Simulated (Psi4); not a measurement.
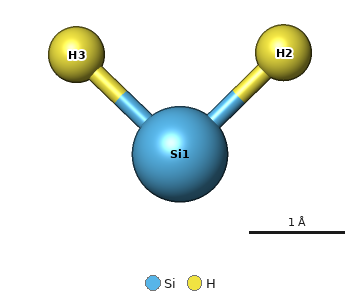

*The input geometry (ball-and-stick view, seen on its broad side; atoms are numbered from 1 in the order of the input).*

# SiH₂: single-point calculation

SiH₂, SMILES [H][Si][H], computed with SCS-MP2/aug-cc-pVDZ, RHF (Psi4 1.11).

The geometry was optimised with wB97X-D/def2-SVP.

## Input (calc.py)
```python
import psi4

psi4.set_memory('1600 MB')
psi4.set_num_threads(1)
psi4.core.set_output_file('h2si.out', False)

geom = psi4.geometry("""
0 1
Si     0.00396276    -0.01541261    -1.24890488
H      2.15099966    -0.03843703     0.68070959
H     -1.99705690     0.05363610     0.83071605
units bohr
symmetry c1
""")

psi4.set_options({
    'basis': 'aug-cc-pVDZ',
    'freeze_core': True,
})

energy_value = psi4.energy('scs-mp2', molecule=geom)
print('E =', round(energy_value, 9))
```

Machine: 1 thread of Intel Xeon (Granite Rapids), 64 GiB of memory available, shared host.

Command:
```bash
python calc.py
```

## What the program printed
```
=> Loading Basis Set <=

    Name: AUG-CC-PVDZ
    Role: ORBITAL
    Keyword: BASIS

         ---------------------------------------------------------
                                   SCF
                              RHF Reference
                        1 Threads,   1525 MiB Core
         ---------------------------------------------------------

  ==> Geometry <==

    Molecular point group: c1
    Full point group: Cs

    Geometry (in Bohr), charge = 0, multiplicity = 1:

       Center              X                  Y                   Z               Mass
    ------------   -----------------  -----------------  -----------------  -----------------
         SI           0.004871747741    -0.134730401706    -0.000000000000    27.976926534650
         H           -2.142158085050     1.795029291576     0.000000000000     1.007825032230
         H            2.006919800347     1.945047041100     0.000000000000     1.007825032230

  Running in c1 symmetry.

  Rotational constants: A =      7.95604  B =      6.93056  C =      3.70399 [cm^-1]
  Rotational constants: A = 238516.05487  B = 207773.05346  C = 111042.83769 [MHz]
  Nuclear repulsion =    9.940136923247284

  Charge       = 0
  Multiplicity = 1
  Electrons    = 16
  Nalpha       = 8
  Nbeta        = 8

  ==> Algorithm <==

  SCF Algorithm Type is PK.
  DIIS enabled.
  MOM disabled.
  Fractional occupation disabled.
  Guess Type is SAD.
  Energy threshold   = 1.00e-08
  Density threshold  = 1.00e-08
  Integral threshold = 1.00e-12

  ==> Primary Basis <==

  Basis Set: AUG-CC-PVDZ
    Blend: AUG-CC-PVDZ
    Number of shells: 21
    Number of basis functions: 45
    Number of Cartesian functions: 47
    Spherical Harmonics?: true
    Max angular momentum: 2

  ==> Integral Setup <==

  Using in-core PK algorithm.
   Calculation information:
      Number of atoms:                   3
      Number of AO shells:              21
      Number of primitives:             67
      Number of atomic orbitals:        47
      Number of basis functions:        45

      Integral cutoff                 1.00e-12
      Number of threads:                 1

  Performing in-core PK
  Using 1072260 doubles for integral storage.
  We computed 26796 shell quartets total.
  Whereas there are 26796 unique shell quartets.

  ==> DiskJK: Disk-Based J/K Matrices <==

    J tasked:                  Yes
    K tasked:                  Yes
    wK tasked:                  No
    Memory [MiB]:             1144
    Schwarz Cutoff:          1E-12

  Minimum eigenvalue in the overlap matrix is 1.4341362822E-03.
  Reciprocal condition number of the overlap matrix is 2.6001086355E-04.
    Using symmetric orthogonalization.

  ==> Pre-Iterations <==

  SCF Guess: Superposition of Atomic Densities via on-the-fly atomic UHF (no occupation information).

   -------------------------
    Irrep   Nso     Nmo
   -------------------------
     A         45      45
   -------------------------
    Total      45      45
   -------------------------

  ==> Iterations <==

                        Total Energy        Delta E     RMS |[F,P]|

   @RHF iter SAD:  -289.43685910749497   -2.89437e+02   0.00000e+00
   @RHF iter   1:  -290.01123374092134   -5.74375e-01   1.59486e-03 DIIS/ADIIS
   @RHF iter   2:  -290.01822987436304   -6.99613e-03   4.71890e-04 DIIS/ADIIS
   @RHF iter   3:  -290.01912633112153   -8.96457e-04   1.12328e-04 DIIS/ADIIS
   @RHF iter   4:  -290.01919082469811   -6.44936e-05   2.35421e-05 DIIS
   @RHF iter   5:  -290.01919362521988   -2.80052e-06   2.49941e-06 DIIS
   @RHF iter   6:  -290.01919364913294   -2.39131e-08   3.11198e-07 DIIS
   @RHF iter   7:  -290.01919364952124   -3.88297e-10   7.63000e-08 DIIS
   @RHF iter   8:  -290.01919364955285   -3.16049e-11   1.39100e-08 DIIS
   @RHF iter   9:  -290.01919364955376   -9.09495e-13   1.89732e-09 DIIS
  Energy and wave function converged.

  ==> Post-Iterations <==

    Orbital Energies [Eh]
    ---------------------

    Doubly Occupied:

       1A    -68.810094     2A     -6.153274     3A     -4.256967
       4A     -4.254652     5A     -4.253599     6A     -0.675061
       7A     -0.455815     8A     -0.338261

    Virtual:

       9A     -0.003623    10A      0.043258    11A      0.062206
      12A      0.072517    13A      0.090468    14A      0.093024
      15A      0.146022    16A      0.181245    17A      0.203698
      18A      0.214562    19A      0.215090    20A      0.217143
      21A      0.353274    22A      0.359193    23A      0.370640
      24A      0.389440    25A      0.451688    26A      0.464168
      27A      0.469089    28A      0.500190    29A      0.555424
      30A      0.629292    31A      0.648985    32A      0.704589
      33A      0.708141    34A      0.713440    35A      0.748806
      36A      0.915794    37A      0.978565    38A      1.124569
      39A      1.295171    40A      1.826041    41A      1.903071
      42A      1.949035    43A      2.019391    44A      2.200348
      45A      2.231024

    Final Occupation by Irrep:
              A
    DOCC [     8 ]
    NA   [     8 ]
    NB   [     8 ]

  @RHF Final Energy:  -290.01919364955376

   => Energetics <=

    Nuclear Repulsion Energy =              9.9401369232472838
    One-Electron Energy =                -421.5232151176310822
    Two-Electron Energy =                 121.5638845448300174
    Total Energy =                       -290.0191936495538130

Computation Completed

Properties will be evaluated at   0.000000,   0.000000,   0.000000 [a0]

Properties computed using the SCF density matrix

 Multipole Moments:

 ------------------------------------------------------------------------------------
     Multipole            Electronic (a.u.)      Nuclear  (a.u.)        Total (a.u.)
 ------------------------------------------------------------------------------------

 L = 1.  Multiply by 2.5417464519 to convert [e a0] to [Debye]
 Dipole X            :          0.0628565           -0.0670338           -0.0041774
 Dipole Y            :         -1.7382416            1.8538507            0.1156091
 Dipole Z            :         -0.0000000            0.0000000           -0.0000000
 Magnitude           :                                                    0.1156845

 ------------------------------------------------------------------------------------

	total time  =          1 seconds =       0.02 minutes
 MINTS: Wrapper to libmints.

   Calculation information:
      Number of threads:                 1
      Number of atoms:                   3
      Number of AO shells:              21
      Number of SO shells:              21
      Number of primitives:             67
      Number of atomic orbitals:        47
      Number of basis functions:        45

      Number of irreps:                  1
      Integral cutoff                 1.00e-12
      Number of functions per irrep: [  45 ]

 OEINTS: Overlap, kinetic, potential, dipole, and quadrupole integrals
         stored in file 35.

      Computing two-electron integrals...done
      Computed 254132 non-zero two-electron integrals.
        Stored in file 33.

  Module OCC Options:
  ----------------------------------------------------------------------------
  ACTIVE                        => (empty)
  BASIS_RELATIVISTIC            => (empty)
  BENCH                         => (empty)
  CACHELEVEL                    => (empty)
  CCL_ENERGY                    => (empty)
  CC_MAXITER                    => (empty)
  CC_TYPE                       => (empty)
  CEPA_OS_SCALE                 => (empty)
  CEPA_SOS_SCALE                => (empty)
  CEPA_SS_SCALE                 => (empty)
  CEPA_TYPE                     => (empty)
  CI_TYPE                       => (empty)
  CUBEPROP_BASIS_FUNCTIONS      => (empty)
  CUBEPROP_FILEPATH             => (empty)
  CUBEPROP_ISOCONTOUR_THRESHOLD => (empty)
  CUBEPROP_ORBITALS             => (empty)
  CUBEPROP_TASKS                => (empty)
  CUBIC_BASIS_TOLERANCE         => (empty)
  CUBIC_BLOCK_MAX_POINTS        => (empty)
  CUBIC_GRID_OVERAGE            => (empty)
  CUBIC_GRID_SPACING            => (empty)
  CUTOFF                        => (empty)
  DDX                           => (empty)
  DEBUG                         => (empty)
  DERTYPE                       => (empty)
  DF_BASIS_CC                   => (empty)
  DIE_IF_NOT_CONVERGED          => (empty)
  DIIS_MAX_VECS                 => (empty)
  DIIS_MIN_VECS                 => (empty)
  DKH_ORDER                     => (empty)
  DOCC                          => (empty)
  DO_DIIS                       => (empty)
  DO_LEVEL_SHIFT                => (empty)
  DO_SCS                        => (empty)
  DO_SOS                        => (empty)
  E3_SCALE                      => (empty)
  EA_POLES                      => (empty)
  EKT_EA                        => (empty)
  EKT_IP                        => (empty)
  EP_EA_POLES                   => (empty)
  EP_IP_POLES                   => (empty)
  EP_MAXITER                    => (empty)
  EXTERNAL_POTENTIAL_SYMMETRY   => (empty)
  E_CONVERGENCE                 => 1e-06           !
  FREEZE_CORE                   => 1               !
  FREEZE_CORE_POLICY            => (empty)
  FROZEN_DOCC                   => (empty)
  FROZEN_UOCC                   => (empty)
  INTEGRAL_PACKAGE              => (empty)
  IP_POLES                      => (empty)
  LEVEL_SHIFT                   => (empty)
  LITERAL_CFOUR                 => (empty)
  LS_THC_BASIS_TOLERANCE        => (empty)
  LS_THC_DF                     => (empty)
  LS_THC_PRUNING_SCHEME         => (empty)
  LS_THC_RADIAL_POINTS          => (empty)
  LS_THC_SPHERICAL_POINTS       => (empty)
  LS_THC_S_EPSILON              => (empty)
  LS_THC_WEIGHTS_TOLERANCE      => (empty)
  MAT_NUM_COLUMN_PRINT          => (empty)
  MAX_MOGRAD_CONVERGENCE        => (empty)
  MAX_RADIAL_MOMENT             => (empty)
  MBIS_D_CONVERGENCE            => (empty)
  MBIS_MAXITER                  => (empty)
  MBIS_PRUNING_SCHEME           => (empty)
  MBIS_RADIAL_POINTS            => (empty)
  MBIS_SPHERICAL_POINTS         => (empty)
  MOGRAD_DAMPING                => (empty)
  MOLDEN_WITH_VIRTUAL           => (empty)
  MO_MAXITER                    => (empty)
  MO_READ                       => (empty)
  MO_STEP_MAX                   => (empty)
  MO_WRITE                      => (empty)
  MP2_OS_SCALE                  => (empty)
  MP2_SOS_SCALE                 => (empty)
  MP2_SOS_SCALE2                => (empty)
  MP2_SS_SCALE                  => (empty)
  MP2_TYPE                      => (empty)
  MP_TYPE                       => (empty)
  NAT_ORBS                      => (empty)
  NUM_FROZEN_DOCC               => (empty)
  NUM_FROZEN_UOCC               => (empty)
  NUM_GPUS                      => (empty)
  OCC_ORBS_PRINT                => (empty)
  OEPROP                        => (empty)
  OPT_METHOD                    => (empty)
  ORBITAL_OPTIMIZER_PACKAGE     => (empty)
  ORB_OPT                       => FALSE           !
  ORB_RESP_SOLVER               => (empty)
  ORTH_TYPE                     => (empty)
  OS_SCALE                      => (empty)
  PARENT_SYMMETRY               => (empty)
  PCG_BETA_TYPE                 => (empty)
  PCG_CONVERGENCE               => (empty)
  PCG_MAXITER                   => (empty)
  PCM                           => (empty)
  PE                            => (empty)
  PRINT                         => (empty)
  PRINT_NOONS                   => (empty)
  PROPERTIES                    => (empty)
  PROPERTIES_ORIGIN             => (empty)
  PUREAM                        => (empty)
  QC_MODULE                     => (empty)
  RAS1                          => (empty)
  RAS2                          => (empty)
  RAS3                          => (empty)
  RAS4                          => (empty)
  RELATIVISTIC                  => (empty)
  RELAXED                       => (empty)
  REMP_A                        => (empty)
  RESTRICTED_DOCC               => (empty)
  RESTRICTED_UOCC               => (empty)
  RMS_MOGRAD_CONVERGENCE        => (empty)
  R_CONVERGENCE                 => (empty)
  SCF_TYPE                      => (empty)
  SCREENING                     => (empty)
  SCS_TYPE                      => (empty)
  SOCC                          => (empty)
  SOS_TYPE                      => (empty)
  SPIN_SCALE_TYPE               => SCS             !
  SS_SCALE                      => (empty)
  SYMMETRIZE                    => (empty)
  TPDM_ABCD_TYPE                => (empty)
  WFN                           => (empty)
  WFN_TYPE                      => OMP2            !
  WRITER_FILE_LABEL             => (empty)
  ZORA_BASIS_TOLERANCE          => (empty)
  ZORA_NR_DEBUG                 => (empty)
  ZORA_PRUNING_SCHEME           => (empty)
  ZORA_RADIAL_POINTS            => (empty)
  ZORA_SPHERICAL_POINTS         => (empty)

 ==============================================================================
 ==============================================================================
 ==============================================================================

                             MP2

 ==============================================================================
 ==============================================================================
 ==============================================================================

	MO spaces per irreps...

	IRREP   FC    OCC   VIR  FV
	==============================
	   A     5     3    37    0
	==============================

	Memory is   1600 MB
	Cost of iabc is      0 MB
	Cost of abcd is      8 MB
	Switching to the incore algorithm for iabc..
	Switching to the incore algorithm for abcd..

	Computing MP2 energy using SCF MOs (Canonical MP2)...
	==============================================================================
	Nuclear Repulsion Energy (a.u.)    :     9.94013692324728
	SCF Energy (a.u.)                  :  -290.01919364955376
	REF Energy (a.u.)                  :  -290.01919364955376
	Alpha-Alpha Contribution (a.u.)    :    -0.00495493660318
	Alpha-Beta Contribution (a.u.)     :    -0.08283383465735
	Beta-Beta Contribution (a.u.)      :    -0.00495493660318
	Scaled_SS Correlation Energy (a.u.):    -0.00330329106879
	Scaled_OS Correlation Energy (a.u.):    -0.09940060158883
	SCS-MP2 Total Energy (a.u.)        :  -290.12189754221129
	SOS-MP2 Total Energy (a.u.)        :  -290.11859425114255
	SCSN-MP2 Total Energy (a.u.)       :  -290.03663502639694
	SCS-MP2-VDW Total Energy (a.u.)    :  -290.13017589451840
	SOS-PI-MP2 Total Energy (a.u.)     :  -290.13516101807403
	MP2 Correlation Energy (a.u.)      :    -0.09274370786371
	MP2 Total Energy (a.u.)            :  -290.11193735741745
	==============================================================================

	total time  =          0 seconds =       0.00 minutes
```

## Standard output
```
Memory set to   1.490 GiB by Python driver.
  Threads set to 1 by Python driver.
E = -290.121897542
```

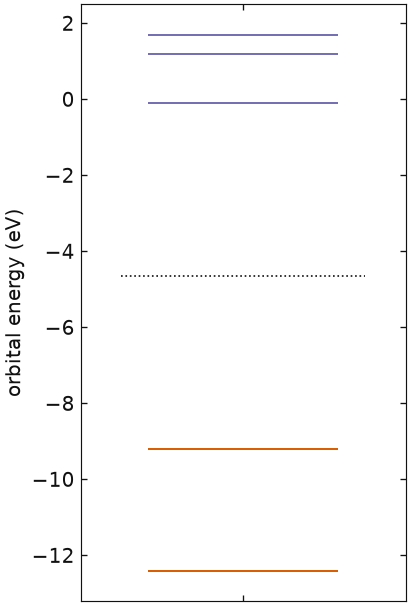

*Orbital energies near the frontier (SCF reference); the dotted line parts filled from empty levels, and levels within 0.02 eV of each other stand side by side.*

Highest filled −9.20 eV, lowest empty −0.10 eV, 9.10 eV apart.

## Key numbers

- outcome: converged
- total energy: −290.121898 hartree
- SCF energy: −290.019194 hartree
- MP2 energy: −290.111937 hartree
- correlation energy: −0.102704 hartree
- basis functions: 45
- HOMO of the SCF reference: −9.20 eV
- LUMO of the SCF reference: −0.10 eV
- wall time: 1.8 s
- peak memory: 0.28 GiB
